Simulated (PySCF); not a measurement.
C$_{4}$H$_{2}$F$_{3}$NO (SMILES N#C/C=C(\F)OC(F)F)

Input

```
{"job": {"kind": "nmr", "xc": "PBE0", "basis": "pcSseg-1", "pop": false}, "charge": 0, "multiplicity": 1}
N      3.790000     0.064400    -0.693500
C      2.730800    -0.276800    -0.423700
C      1.442700    -0.726200    -0.080400
C      0.350900     0.017200    -0.252700
F      0.390300     1.245700    -0.772200
O     -0.881300    -0.403400     0.102400
C     -1.982300     0.341100    -0.238300
F     -2.971800    -0.028500     0.574100
F     -2.373500     0.049900    -1.493700
H      1.351500    -1.714200     0.341200
H     -1.841900     1.433600    -0.164600
```

Launched as:

```sh
OMP_NUM_THREADS=1 python probes_run.py task.json out
```

Geometry: GFN2-xTB, NEB image 0 of 0 to 8.

Theory: PySCF, PBE0/pcSseg-1, SCF density, gas phase, non-relativistic.

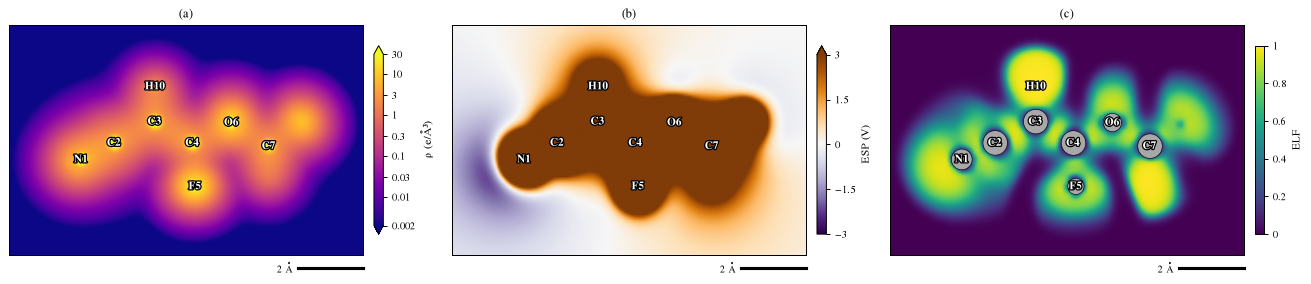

Figure 1. (a) total electron density; (b) electrostatic potential; (c) electron localisation function on the plane of atoms C3, C4 and F5. Grey discs cover the atomic cores in the ELF map.

### Read the bonding off the picture.

Atoms in the plane: N, C, F, O and H.
C–N (1.15 Å): ρ at the midpoint is about 3.6 e/Å³; the ELF peaks at about 0.85 between the atoms; a short, multiple covalent bond.
C–C (1.33 Å): the density is about 2.3 e/Å³ at the midpoint; the ELF peaks at about 0.95 between the atoms; a multiple bond.
C–F (1.33 Å): ρ at the midpoint is about 2.4 e/Å³; the ELF peaks at about 0.85 between the atoms (a shared but strongly polarised pair).
C–O (1.35 Å): the density is about 2.4 e/Å³ at the midpoint, with its minimum of 2 e/Å³ about 0.5 Å from C; the ELF peaks at about 0.90 between the atoms; a polar covalent bond.
C–H (1.08 Å): ρ at the midpoint is about 2.1 e/Å³; the ELF climbs to about 1 towards the hydrogen, as it does in any bond to H; a covalent bond by its length.
The ELF also peaks beside F5, N1, F8 and O6, away from the bonds: lone-pair regions.
In this plane, outside the dense part of the molecule, the potential is most negative (−2.1 V) near N1.

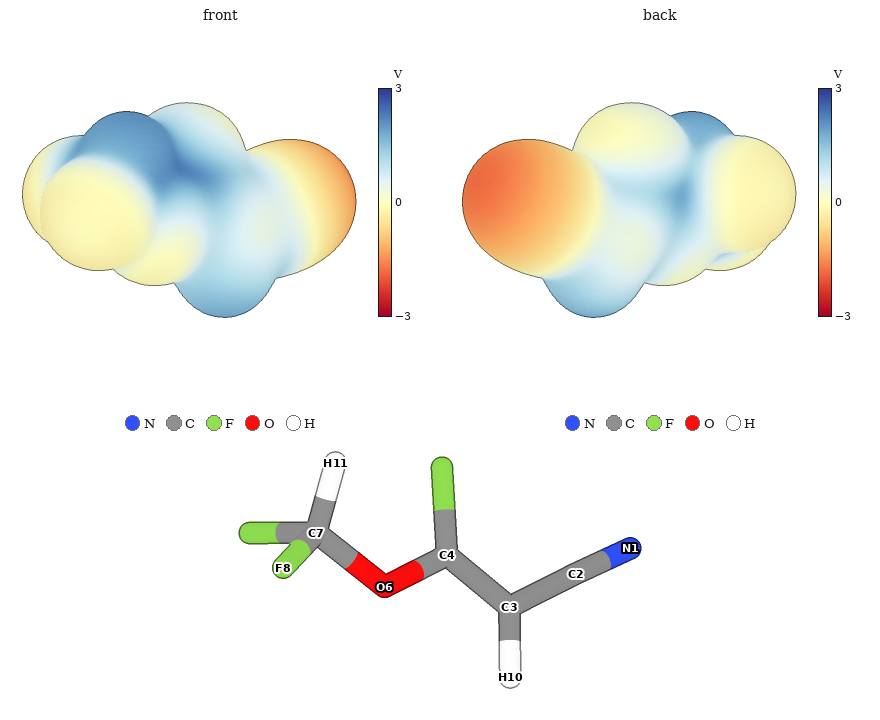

Figure 2. The molecular electrostatic potential painted on the density surface at 0.002 e/bohr³, seen from the front and from behind; the colour scale runs from red (negative) to blue (positive). The bare structure is drawn below in the same view.

### Where is the surface potential most negative and most positive?

The most negative region (about −1.8 V) lies over N1, the most positive (about +2.2 V) over C4, C7 and H11. N1 is a likely acceptor of a hydrogen bond.

### What dipole moment does the calculation give?

Its dipole moment is 3.20 D.

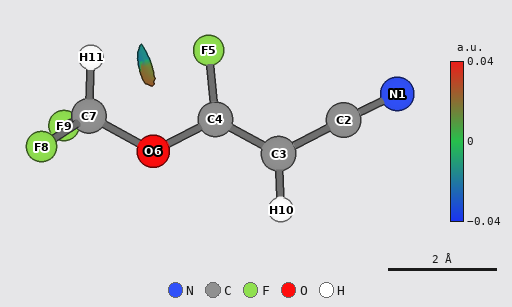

Figure 3. Non-covalent interaction (NCI) plot: the surface where the reduced density gradient is 0.5, for densities under 0.05 a.u., coloured by sign(λ₂)ρ; seen at a tilt.

### What holds or crowds the atoms apart from the covalent bonds?

Between C7 and H11 on one side and F5 and C4 on the other: a weak contact, attractive (blue-green) on one side and crowded (olive to red) on the other.

Timing: the PBE0/pcSseg-1 NMR shielding run behind this (11 atoms in its input) took 21 s (wall time) on one thread of Arm Neoverse V1, with a peak memory of 0.74 GiB. The host was shared with other jobs, which can slow a run.
